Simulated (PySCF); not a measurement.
# C4H4F4OSi (SMILES O=C(F)/C(=C/[SiH3])C(F)(F)F): what the fields show

```xyz
14

O    -2.9265   -0.9962    0.3751
C    -1.8098   -1.2393    0.0826
F    -1.4590   -2.5202   -0.2246
C    -0.6467   -0.3350    0.0051
C     0.6094   -0.7537   -0.1651
Si    2.2033    0.2895   -0.2079
C    -1.0173    1.1127    0.2101
F    -1.3186    1.3746    1.4900
F    -2.0660    1.4845   -0.5281
F    -0.0186    1.9510   -0.1166
H     0.7329   -1.8230   -0.2821
H     2.1799    1.0671   -1.4411
H     2.2628    1.0966    1.0044
H     3.2733   -0.7091   -0.2239
```

Geometry: GFN2-xTB.

Level of theory: PySCF 2.14.0, PBE0/pcSseg-1, SCF density, gas phase, non-relativistic.

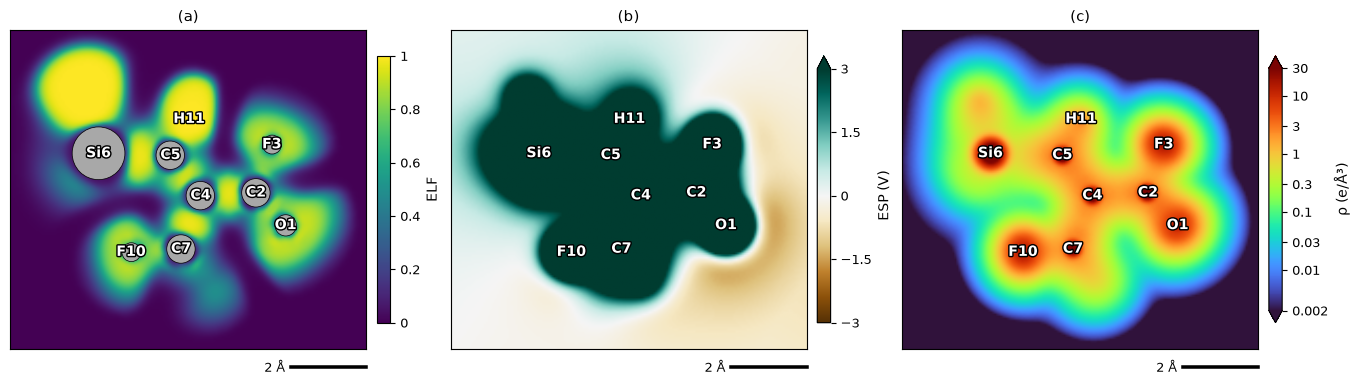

Figure 1. (a) ELF; (b) molecular electrostatic potential; (c) total electron density on the plane of atoms C2, C4 and C5. Grey discs cover the atomic cores in the ELF map.

> Read the bonding off the picture.

The section cuts through O, C, F, Si and H sites.
C–O (1.18 Å): the density is about 3.5 e/Å³ at the midpoint; the ELF peaks at about 0.85 between the atoms: a short, multiple covalent bond.
C–C (1.34 Å): ρ at the midpoint is about 2.3 e/Å³; the ELF peaks at about 0.95 between the atoms (a multiple bond).
C–F (1.36 Å): the density is about 2.2 e/Å³ at the midpoint, with its minimum of 1.8 e/Å³ about 0.5 Å from C; the ELF peaks at about 0.80 between the atoms: a shared but strongly polarised pair.
C–Si (1.91 Å): ρ is about 0.9 e/Å³ halfway; the ELF peaks at about 1 between the atoms: localised, covalent bonding.
C–H (1.08 Å): the density is about 2.1 e/Å³ at the midpoint; the ELF climbs to about 1 towards the hydrogen, as it does in any bond to H (a covalent bond by its length).
The ELF also peaks beside F10, O1 and F3, away from the bonds: lone-pair regions.
In this plane, outside the dense part of the molecule, the potential is most negative (−1.5 V) near O1.

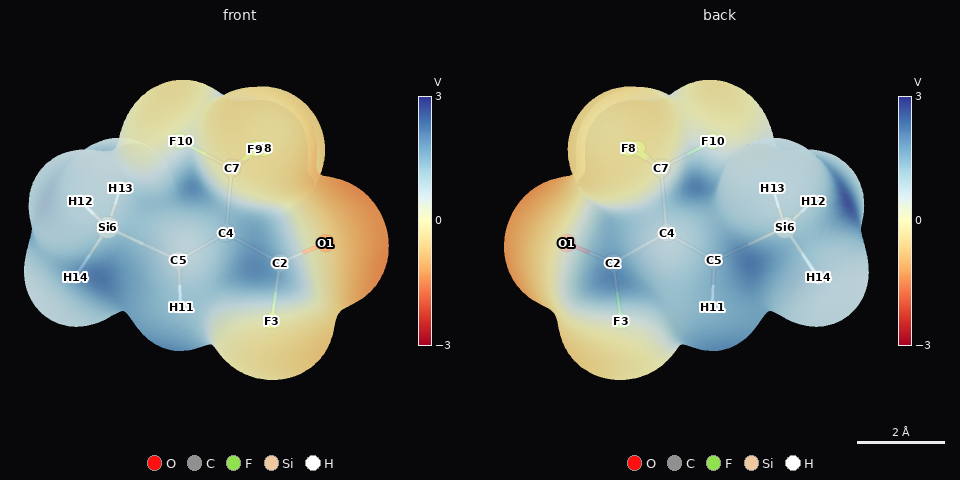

Figure 2. The molecular electrostatic potential painted on the density surface at 0.004 e/bohr³, seen from the front and from behind; red is negative and blue positive.

> Which sites attract a positive test charge, and which a negative one?

A positive charge is drawn to the negative regions and a negative charge to the positive ones. The most negative region (about −1.4 V) lies over O1, the most positive (about +2.6 V) over Si6. O1 is a likely acceptor of a hydrogen bond.

> What dipole moment does the calculation give?

Its dipole moment is 3.98 D.

Time and hardware: the PBE0/pcSseg-1 NMR shielding run behind this (14 atoms in its input) needed 1.9 min (wall time) on one thread (processor not recorded).
